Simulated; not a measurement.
# Calculations on BH4OF

Part 1: Relaxation

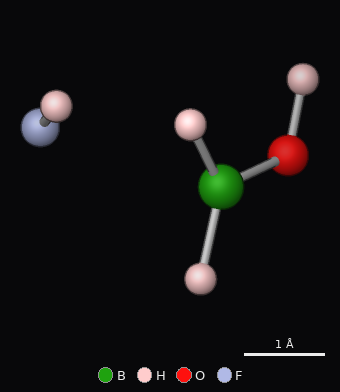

This is the input geometry for a relaxation of BH4OF. A ball-and-stick model, seen at a tilt.

The run was meant to prepare an end point of a later path (reaction) calculation, from a guessed geometry; whether the relaxed structure still is that end point isn't judged here.

These are results of RKS BLYP-D4/def2-mTZVP, not measurements.

Input file:
```yaml
crystal:
  periodic: [false, false, false]
  atoms:
    - { symbol: B, position_ang: [-0.101915, -0.293629, -0.090137] }
    - { symbol: H, position_ang: [0.040088, -0.457566, 1.089053] }
    - { symbol: O, position_ang: [0.947777, -0.450977, -0.941257] }
    - { symbol: H, position_ang: [1.800941, -0.627099, -0.499442] }
    - { symbol: H, position_ang: [-1.174866, -0.089326, -0.569882] }
    - { symbol: F, position_ang: [0.224491, 2.017029, 0.878073] }
    - { symbol: H, position_ang: [0.088584, 1.351868, 1.524092] }
basis:
  gaussian: { orbitals: def2-mTZVP }
hamiltonian:
  xc: blyp
  dispersion: d4
relax:
  f_tol: 0.03
  max_steps: 50
```

Launched with:
```bash
dft run input.yaml --threads 1 --pin off --max-ram 2048MiB --backend cpu --events-out ev --progress --plain --runs-dir out
```

Q: Predict the outcome.

A: The atom that moves furthest after the best rigid fit is H5 (1.23 Å). Largest moves by element: H 1.23 Å, F 1.17 Å, B 0.35 Å, O 0.24 Å. Among the contacts that change: B1–H2 1.199 → 1.216 Å, F6–H7 0.937 → 0.952 Å, B1–O3 1.361 → 1.352 Å, O3–H4 0.977 → 0.983 Å. After 28 accepted moves (36 points after the start) the energy has fallen by 19.5 kJ/mol. Largest force component: 0.55 eV/Å at the start, 0.011 eV/Å at the end. The line search rejected the trial steps at points 2, 6, 11, 13, 17, 20, 25, 31 of the run, counted from 0. The run took 54 s on 1 thread of Arm Neoverse V2, with other jobs on the host, peak memory 0.12 GiB.

Step by step:

```json
{"step": "0", "E − E(0), kJ/mol": "0.00", "largest force component, eV/Å": "0.5506", "note": ""}
{"step": "1", "E − E(0), kJ/mol": "-3.35", "largest force component, eV/Å": "0.2523", "note": ""}
{"step": "2", "E − E(0), kJ/mol": "12.27", "largest force component, eV/Å": "1.7571", "note": "rejected"}
{"step": "3", "E − E(0), kJ/mol": "-3.85", "largest force component, eV/Å": "0.1943", "note": ""}
{"step": "4", "E − E(0), kJ/mol": "-4.30", "largest force component, eV/Å": "0.3455", "note": ""}
{"step": "5", "E − E(0), kJ/mol": "-5.08", "largest force component, eV/Å": "0.0850", "note": ""}
{"step": "6", "E − E(0), kJ/mol": "-3.85", "largest force component, eV/Å": "1.5156", "note": "rejected"}
{"step": "7", "E − E(0), kJ/mol": "-6.01", "largest force component, eV/Å": "0.2487", "note": ""}
{"step": "8", "E − E(0), kJ/mol": "-6.97", "largest force component, eV/Å": "0.1028", "note": ""}
{"step": "9", "E − E(0), kJ/mol": "-7.56", "largest force component, eV/Å": "0.0797", "note": ""}
{"step": "10", "E − E(0), kJ/mol": "-7.63", "largest force component, eV/Å": "0.0837", "note": ""}
{"step": "11", "E − E(0), kJ/mol": "-2.16", "largest force component, eV/Å": "1.9666", "note": "rejected"}
{"step": "13", "E − E(0), kJ/mol": "-7.38", "largest force component, eV/Å": "0.6499", "note": "rejected"}
{"step": "14", "E − E(0), kJ/mol": "-8.05", "largest force component, eV/Å": "0.1682", "note": ""}
{"step": "15", "E − E(0), kJ/mol": "-8.10", "largest force component, eV/Å": "0.1024", "note": ""}
{"step": "17", "E − E(0), kJ/mol": "-8.14", "largest force component, eV/Å": "0.1824", "note": "rejected"}
{"step": "18", "E − E(0), kJ/mol": "-8.20", "largest force component, eV/Å": "0.0318", "note": ""}
{"step": "20", "E − E(0), kJ/mol": "-8.22", "largest force component, eV/Å": "0.3218", "note": "rejected"}
{"step": "21", "E − E(0), kJ/mol": "-8.33", "largest force component, eV/Å": "0.1056", "note": ""}
{"step": "22", "E − E(0), kJ/mol": "-8.40", "largest force component, eV/Å": "0.0844", "note": ""}
{"step": "24", "E − E(0), kJ/mol": "-8.63", "largest force component, eV/Å": "0.2274", "note": ""}
{"step": "25", "E − E(0), kJ/mol": "-8.23", "largest force component, eV/Å": "0.6500", "note": "rejected"}
{"step": "26", "E − E(0), kJ/mol": "-9.14", "largest force component, eV/Å": "0.1568", "note": ""}
{"step": "28", "E − E(0), kJ/mol": "-10.40", "largest force component, eV/Å": "0.2117", "note": ""}
{"step": "29", "E − E(0), kJ/mol": "-11.57", "largest force component, eV/Å": "0.4426", "note": ""}
{"step": "31", "E − E(0), kJ/mol": "-13.17", "largest force component, eV/Å": "1.4687", "note": "rejected"}
{"step": "32", "E − E(0), kJ/mol": "-16.43", "largest force component, eV/Å": "0.3957", "note": ""}
{"step": "33", "E − E(0), kJ/mol": "-17.96", "largest force component, eV/Å": "0.3129", "note": ""}
{"step": "35", "E − E(0), kJ/mol": "-19.44", "largest force component, eV/Å": "0.0390", "note": ""}
{"step": "36", "E − E(0), kJ/mol": "-19.47", "largest force component, eV/Å": "0.0108", "note": ""}
```

The structure at the end:

```xyz
7

B    -0.3581   -0.4929   -0.2214
H    -0.7284    0.1803    0.7213
O     0.8822   -0.3386   -0.7382
H     1.4208    0.3473   -0.2853
H    -1.0873   -1.3037   -0.7070
F     1.2877    1.7027    1.2572
H     0.4083    1.3553    1.3640
```

After the run, drawn alike:

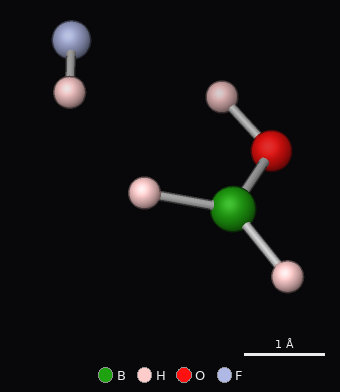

Part 2: Relaxation

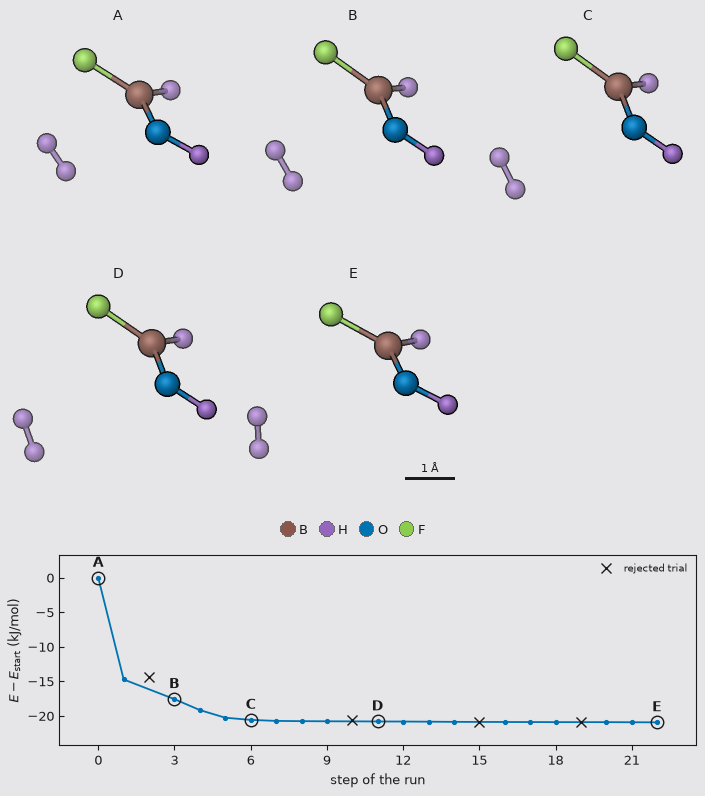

Frames of a relaxation of BH4OF, marked on the history of the run. The picture is a ball-and-stick view, seen at a tilt.

The run was meant to prepare an end point of a later path (reaction) calculation, from a guessed geometry; whether the relaxed structure still is that end point isn't judged here.

Theory: RKS BLYP-D4/def2-mTZVP. Settings: no spin polarisation; force threshold 0.03 eV/Å; at most 50 steps.

**Describe the path.**

An H atom moves most after the best rigid fit: 1.08 Å. By element the largest moves are H 1.08 Å, B 0.36 Å, O 0.35 Å, F 0.27 Å. Near-neighbour distances that change, for instance: H–H 0.708 → 0.747 Å, B–F 1.335 → 1.344 Å. Over 18 accepted moves (22 points after the start) the energy falls by 20.9 kJ/mol. Largest force component: 1.5 eV/Å at the start, 0.023 eV/Å at the end. The line search rejected the trial steps at points 2, 10, 15, 19 of the run, counted from 0. The forces were under the threshold at step 6 (counted from 0), but the run went on from there. From step 0 to 3: an H atom moves most (0.29 Å), energy −17.6 kJ/mol. From step 3 to 6: an H atom moves most (0.34 Å), energy −3.00 kJ/mol. From step 6 to 11: an H atom moves most (0.27 Å), energy −0.23 kJ/mol. From step 11 to 22: an H atom moves most (0.24 Å), energy −0.13 kJ/mol.

| step | E − E(0), kJ/mol | largest force component, eV/Å | note |
| --- | --- | --- | --- |
| 0 | 0.00 | 1.5049 |  |
| 1 | -14.71 | 0.2448 |  |
| 2 | -14.30 | 0.9873 | rejected |
| 3 | -17.56 | 0.0888 |  |
| 4 | -19.14 | 0.1023 |  |
| 5 | -20.25 | 0.0708 |  |
| 6 | -20.56 | 0.0257 |  |
| 7 | -20.71 | 0.0486 |  |
| 8 | -20.74 | 0.0466 |  |
| 9 | -20.76 | 0.0352 |  |
| 10 | -20.51 | 0.3256 | rejected |
| 11 | -20.79 | 0.0405 |  |
| 12 | -20.80 | 0.0952 |  |
| 13 | -20.82 | 0.0563 |  |
| 14 | -20.85 | 0.0283 |  |
| 15 | -20.83 | 0.0809 | rejected |
| 16 | -20.87 | 0.0337 |  |
| 17 | -20.88 | 0.0740 |  |
| 18 | -20.89 | 0.0446 |  |
| 19 | -20.88 | 0.0680 | rejected |
| 20 | -20.89 | 0.0440 |  |
| 21 | -20.90 | 0.0037 |  |
| 22 | -20.92 | 0.0231 |  |

Part 3: Path

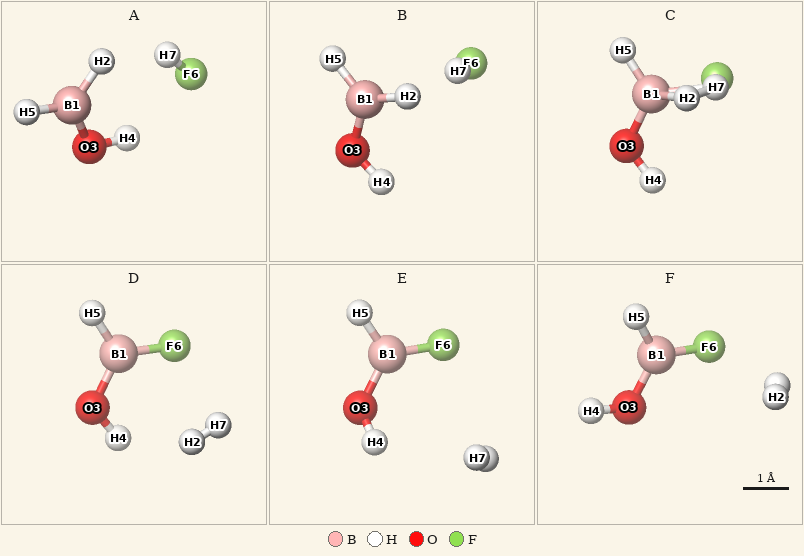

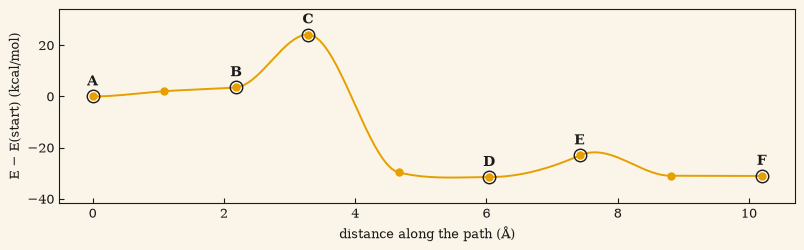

NEB run on BH₄OF. Images are numbered from 0 (start) to 8 (end). Frames A to F are images 0, 2, 3, 5, 6, 8. A ball-and-stick model, seen at a tilt.

All numbers below come from RKS BLYP-D4/def2-mTZVP. Run with 7 movable images; climbing image; force threshold 0.05 eV/Å; iteration limit 60; starting path through a guess of the saddle point.

### Read off the barrier and say what moves.

The path has more than one stage, and so few images may leave a stage unresolved. Breaking: B1–H2 (1.22 → 1.37 at the top → 3.79 Å), F6–H7 (0.95 → 1.20 at the top → 2.95 Å). Forming: B1–F6 (3.12 → 1.74 at the top → 1.34 Å), H2–H7 (1.76 → 1.03 at the top → 0.75 Å). The highest point, image 3, lies 24.2 kcal/mol above the start and 55.2 kcal/mol above the end; the end is at −31.0 kcal/mol relative to the start. Image 5 lies below both ends, at −31.5 kcal/mol, which points to an intermediate minimum that so few images don't resolve. The profile has 2 maxima (images 3, 6) with a dip at image 5 (−31.5 kcal/mol), so the process runs in steps. The band converged in 38 iterations. The largest component of the band force went from 130 to 0.05 eV/Å. The climbing image converged on the top of the path. Its vibrational analysis gives one imaginary mode (1142i cm⁻¹), as a transition state must have.
